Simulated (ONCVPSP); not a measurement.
Pseudopotential generation for Ti

System: titanium (Ti, Z = 22), core [Ar], reference valence 3d2 4s1.75 (an ion of charge +0.25), valence charge 4.
Method: ONCV potential, PBE, scalar-relativistic, made with ONCVPSP 4.0.1.

## The input
```
# ATOM AND REFERENCE CONFIGURATION
# atsym  z   nc   nv     iexc    psfile
  Ti 22.00    5    2        4      upf
#
#   n    l    f
    1    0    2.00
    2    0    2.00
    2    1    6.00
    3    0    2.00
    3    1    6.00
    3    2    2.00
    4    0    1.75
#
# PSEUDOPOTENTIAL AND OPTIMIZATION
# lmax
    2
#
#   l,   rc,      ep,       ncon, nbas, qcut
    0    2.45    0.00    3    7    3.00
    1    2.45    0.08    4    7    3.50
    2    1.80    0.00    4    8    9.10
#
# LOCAL POTENTIAL
# lloc, lpopt,  rc(5),   dvloc0
    4    5    1.65    1.00
#
# VANDERBILT-KLEINMAN-BYLANDER PROJECTORs
# l, nproj, debl
    0    2    3.40
    1    2    2.70
    2    1    4.00
#
# MODEL CORE CHARGE
# icmod, fcfact, rcfact
    1    0.45    0.00
#
# LOG DERIVATIVE ANALYSIS
# epsh1, epsh2, depsh
   -2.00    5.00    0.02
#
# OUTPUT GRID
# rlmax, drl
    6.00    0.01
#
# TEST CONFIGURATIONS
# ncnf
    4
# nvcnf
#   n    l    f
    2
    3    2    2.00
    4    0    2.00
#
    2
    3    2    2.00
    4    0    1.00
#
    2
    3    2    2.00
    4    0    0.00
#
    3
    3    2    2.00
    4    0    0.00
    4    1    2.00
#
```

Hardware: 1 CPU thread, shared host.

Launched with:
```bash
oncvpsp.x < Ti.dat > Ti.out
```

## Log (extracts)
```
ONCVPSP  (Optimized Norm-Conservinng Vanderbilt PSeudopotential)
scalar-relativistic version 4.0.1

#   n    l    f        energy (Ha)
    1    0    2.00    -1.7899056E+02
    2    0    2.00    -1.9793315E+01
    2    1    6.00    -1.6387576E+01
    3    0    2.00    -2.3635287E+00
    3    1    6.00    -1.4900057E+00
    3    2    2.00    -2.1717147E-01
    4    0    1.75    -2.1556330E-01

Reference configufation results
  iterations    23
  all-electron total energy (Ha)   -8.53517016D+02

Begin loop to  construct optimized pseudo wave functions
and semi-local pseudopoentials for all angular momenta

   Wellstate for l =  0  n =  7
     eigenvalue =   3.1844
     asymptotic potential =   3.6844
     half-point radius =  4.5979

Calculating optimized projector #   1

 for l=   0

    Fraction of norm inside rc  0.224280
    Optimizing pswf for qcut=   2.99 a_B^-1,  ecut=   4.48 Ha
    Residual kinetic energy error=  1.46D-05 Ha

    Energy error per electron        Cutoff
         Ha          eV             Ha
         0.01000     0.27211        1.69
         0.00100     0.02721        2.85
         0.00010     0.00272        3.73
         0.00001     0.00027        5.24

Calculating optimized projector #   2

 for l=   0

    Fraction of norm inside rc  0.122307
    Optimizing pswf for qcut=   2.99 a_B^-1,  ecut=   4.48 Ha
    Residual kinetic energy error=  1.12D-01 Ha

    Energy error per electron        Cutoff
         Ha          eV             Ha
         0.01000     0.27211        8.86
         0.00100     0.02721       26.70
         0.00010     0.00272       37.19
         0.00001     0.00027       67.38

WARNING wellstate: moderately localized bound state found for n= 4 l=  1
WARNING scattering state with energy  0.05000000
WARNING will be used for the first projector

   Wellstate for l =  1  n =  4
     eigenvalue =   0.0500
     asymptotic potential =   0.5500
     half-point radius =  4.1240

   Wellstate for l =  1  n =  6
     eigenvalue =   2.7500
     asymptotic potential =   3.2500
     half-point radius =  3.9850

Calculating optimized projector #   1

 for l=   1

    Fraction of norm inside rc  0.242251
    Optimizing pswf for qcut=   3.50 a_B^-1,  ecut=   6.14 Ha
    Residual kinetic energy error=  9.48D-04 Ha

    Energy error per electron        Cutoff
         Ha          eV             Ha
         0.01000     0.27211        1.07
         0.00100     0.02721        6.02
         0.00010     0.00272       22.16
         0.00001     0.00027       27.73

Calculating optimized projector #   2

 for l=   1

    Fraction of norm inside rc  0.171733
    Optimizing pswf for qcut=   3.50 a_B^-1,  ecut=   6.14 Ha
    Residual kinetic energy error=  7.61D-02 Ha

    Energy error per electron        Cutoff
         Ha          eV             Ha
         0.01000     0.27211       28.30
         0.00100     0.02721       34.24
         0.00010     0.00272       45.54
         0.00001     0.00027       69.78

Calculating optimized projector #   1

 for l=   2

    Fraction of norm inside rc  0.685313
    Optimizing pswf for qcut=   9.10 a_B^-1,  ecut=  41.40 Ha
    Residual kinetic energy error=  4.30D-07 Ha

    Energy error per electron        Cutoff
         Ha          eV             Ha
         0.01000     0.27211       24.03
         0.00100     0.02721       29.52
         0.00010     0.00272       33.71
         0.00001     0.00027       37.25

Construct Vanderbilt / Kleinmman-Bylander projectors

B matrix Hermiticity error, ll=   0
   1   2    8.4935E-05

  Orthonormal projector coefficients  5.2960E+00  7.1133E-01

B matrix Hermiticity error, ll=   1
   1   2   -1.0537E-04

  Orthonormal projector coefficients  5.1557E+00  9.7029E-01

Model core correction analysis
  based on d2Exc/dn_idn_j

d2excae - all-electron derivatives

   -2.166849D-02   -3.964905D-03
   -5.564821D-03   -3.614609D-03

d2excps - pseudofunction derivatives with no core correction

   -6.989520D-02   -6.806060D-03
   -8.880085D-03   -6.625980D-03

rms 2nd derivative error    2.425875E-02

Polynomial model core charge

d2excps - pseudofunction derivatives with core correction

   -3.671637D-02   -4.317274D-03
   -5.917262D-03   -3.927026D-03

rms 2nd derivative error    7.529688E-03

Pseudoatom total energy   -3.345830

Diagnostic tests using Vanderbilt-Kleinman-Bylander pseudopotentials
  1 or more projectors used as specified by nproj input data

   l    rcore       rmatch      e in        delta e   norm test  slope test

   0   2.4628273   2.5376041  -0.2155633  -0.0000054   0.9999952   1.0001144
   0   2.4628273   2.5376041   3.1844367   0.0003245   1.0000331   1.0000331

   1   2.4628273   2.5376041   0.0500000   0.0000020   1.0000442   1.0000442
   1   2.4628273   2.5376041   2.7500000   0.0000174   1.0002284   1.0002284

   2   1.8044255   1.8592118  -0.2171715  -0.0000006   0.9999999   1.0000032

 Testing for bound ghosts
   n   l    E NL Schr. Eq   E Basis Diag.   E Cutoff

   1   0       -0.215569       -0.209741     30.64

   2   1       -0.098115       -0.075327     36.20

   3   2       -0.217172       -0.213561     79.24

 Testing for highly-localized positive-energy ghosts
       l    <radius>/rc     E Basis Diag.   E Cutoff

       0        0.403327        2.182334     30.64  WARNING - GHOST(+)

       1        0.625946        3.478309     36.20  WARNING - GHOST(+)

Test configuration 0

   n   l     f        eae           eps        diff
   1   0  2.0000 -178.99056034
   2   0  2.0000  -19.79331452
   2   1  6.0000  -16.38757628
   3   0  2.0000   -2.36352870
   3   1  6.0000   -1.49000566
   3   2  2.0000   -0.21717147   -0.21717205   -5.75D-07
   4   0  1.7500   -0.21556330   -0.21556871   -5.40D-06

    Total energies and differences
      AE_ref= -8.53517016D+02  AE_tst= -8.53517016D+02  dif=  0.00D+00
      PS_ref= -3.34583021D+00  PS_tst= -3.34583021D+00  dif=  6.22D-15
      PSP excitation error= -6.22D-15

Test configuration 1

   n   l     f        eae           eps        diff
   1   0  2.0000 -178.92814636
   2   0  2.0000  -19.73206107
   2   1  6.0000  -16.32622220
   3   0  2.0000   -2.30174004
   3   1  6.0000   -1.42810959
   3   2  2.0000   -0.15651097   -0.15690783   -3.97D-04
   4   0  2.0000   -0.16415853   -0.16411836    4.02D-05

    Total energies and differences
      AE_ref= -8.53517016D+02  AE_tst= -8.53564434D+02  dif= -4.74D-02
      PS_ref= -3.34583021D+00  PS_tst= -3.39324744D+00  dif= -4.74D-02
      PSP excitation error= -4.91D-07

Test configuration 2

   n   l     f        eae           eps        diff
   1   0  2.0000 -179.19977875
   2   0  2.0000  -19.99822907
   2   1  6.0000  -16.59286259
   3   0  2.0000   -2.56945398
   3   1  6.0000   -1.69605428
   3   2  2.0000   -0.41776036   -0.41644542    1.31D-03
   4   0  1.0000   -0.38038938   -0.38062036   -2.31D-04

    Total energies and differences
      AE_ref= -8.53517016D+02  AE_tst= -8.53294436D+02  dif=  2.23D-01
      PS_ref= -3.34583021D+00  PS_tst= -3.12315353D+00  dif=  2.23D-01
      PSP excitation error= -9.61D-05

Test configuration 3

   n   l     f        eae           eps        diff
   1   0  2.0000 -179.52514372
   2   0  2.0000  -20.31618171
   2   1  6.0000  -16.91144416
   3   0  2.0000   -2.88664728
   3   1  6.0000   -2.01257144
   3   2  2.0000   -0.72322626   -0.72053534    2.69D-03

    Total energies and differences
      AE_ref= -8.53517016D+02  AE_tst= -8.52795674D+02  dif=  7.21D-01
      PS_ref= -3.34583021D+00  PS_tst= -2.62388999D+00  dif=  7.22D-01
      PSP excitation error= -5.98D-04

Test configuration 4

   n   l     f        eae           eps        diff
   1   0  2.0000 -179.02388509
   2   0  2.0000  -19.82362440
   2   1  6.0000  -16.41796995
   3   0  2.0000   -2.39602954
   3   1  6.0000   -1.52219028
   3   2  2.0000   -0.24237734   -0.24307313   -6.96D-04
   4   1  2.0000   -0.09496522   -0.09514336   -1.78D-04

    Total energies and differences
      AE_ref= -8.53517016D+02  AE_tst= -8.53333359D+02  dif=  1.84D-01
      PS_ref= -3.34583021D+00  PS_tst= -3.16230088D+00  dif=  1.84D-01
      PSP excitation error=  1.28D-04
```

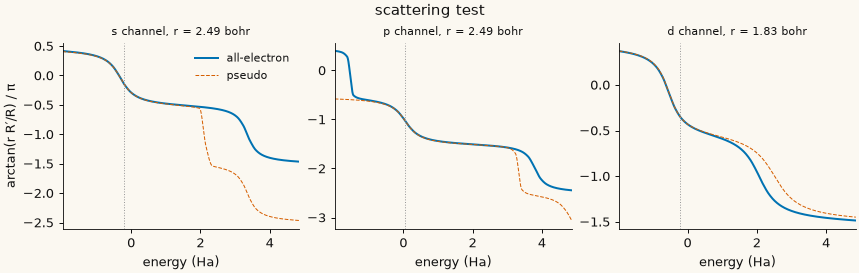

**Figure 1.** Unwrapped phase arctan(r R′/R) in units of π against energy, all-electron (solid) and pseudo (dashed); the pseudo phase is matched to the all-electron one at the reference energy. Here R(r) is the radial function. A near-vertical step is a level narrower than the spacing of the points behind the curves. The dotted line marks the reference energy of the channel. Not drawn: f: not judged.

- Range over which the phases agree within 0.05 rad: s: up to about 1.8 Ha; p: between about -0.9 and 3.1 Ha; d: up to about 0.9 Ha.
- Ghost states: Going away from the reference energies, the phases part by more than π/2 in: s at about 2.1 Ha (above its reference energy, pseudo phase lower, at the flagged ghost); p at about 3.3 Ha (above its reference energy, pseudo phase lower, at the flagged ghost); p at about -1.5 Ha (below its reference energy, pseudo phase lower, at the 3p core level, which only the all-electron atom has). Such a step is either a state that only one of the two atoms has or an ordinary level shifted in energy. The separate test gives: no bound ghost flagged; GHOST(+) flagged for s at 59.4 eV, p at 94.6 eV.

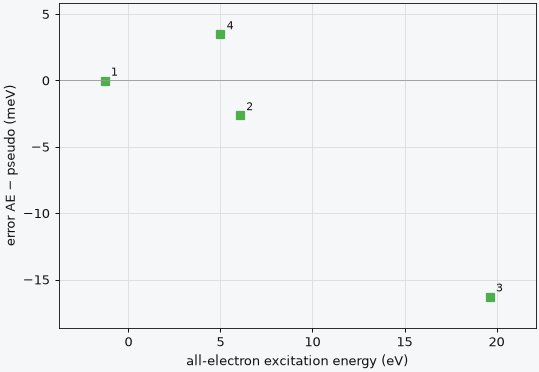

**Figure 2.** Errors, all-electron minus pseudo, of the energies of valence configurations relative to the unpolarised reference 3d2 4s1.75. Points: 1 = 3d2 4s2; 2 = 3d2 4s1; 3 = 3d2 4s0; 4 = 3d2 4s0 4p2.

- Worst configuration: 3d2 4s0 (charge +2): the error is -16 meV on an all-electron energy of +19.63 eV relative to the reference, or 0.083 %.
- Configurations within 10 meV and within 50 meV: 3 and 4 of 4.

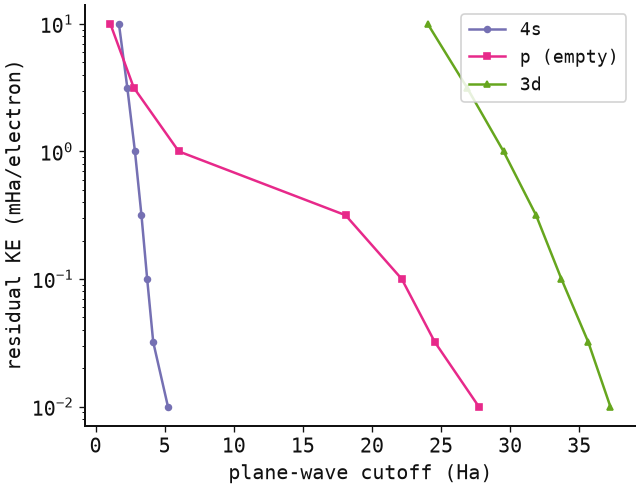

**Figure 3.** Residual kinetic energy of the pseudo-waves (the first of each channel, and further valence shells) beyond the plane-wave cutoff, as the generator prints it.

- Cutoffs for 1 mHa per electron: 3d: 30 Ha; p (empty): 6.0 Ha; 4s: 2.9 Ha.
- Hardest wave at 1 mHa per electron: 3d, with rc = 1.80 bohr and qcut = 9.1 1/bohr. The optimisation minimises, but can't always remove, the kinetic energy above qcut²/2 = 41.4 Ha, and a larger rc would as a rule soften the wave at some cost in transferability.
- Cutoffs for the occupied states: 30 Ha for 1 mHa and 34 Ha for 0.1 mHa per electron. The first is set by 3d.

## Summary

- outcome: generated, with a spurious state above the valence levels
- cutoffs needed: 30 Ha and 34 Ha (the cutoffs at which the residual kinetic energy of the hardest occupied pseudo-wave falls to 1 and 0.1 mHa per electron)
- ghost test: no bound ghost flagged; GHOST(+) flagged for s at 59.4 eV, p at 94.6 eV
- largest excitation error: -16 meV (all-electron minus pseudo) for 3d2 4s0, out of 4 test configurations
- rms error of d²Exc/dni dnj: 24.26 mHa without and 7.53 mHa with the model core
- clearest signs, in the scattering phases, of states that the all-electron atom lacks: s near 2.2 Ha
- range over which the phases arctan(r R′/R) at the test radius agree within 0.05 rad (a looser test near the poles than one of phase shifts): s: up to about 1.8 Ha; p: between about -0.9 and 3.1 Ha; d: up to about 0.9 Ha; f: not judged, local potential alone
- wall time: 3 s

## Remarks

The scattering phases show an s state near 2.2 Ha, 2.4 Ha above the channel's reference energy, that the all-electron atom lacks; it spoils states at that energy. Warnings of the program, in the generation or the tests: wellstate: moderately localized bound state found for n= 4 l= 1.
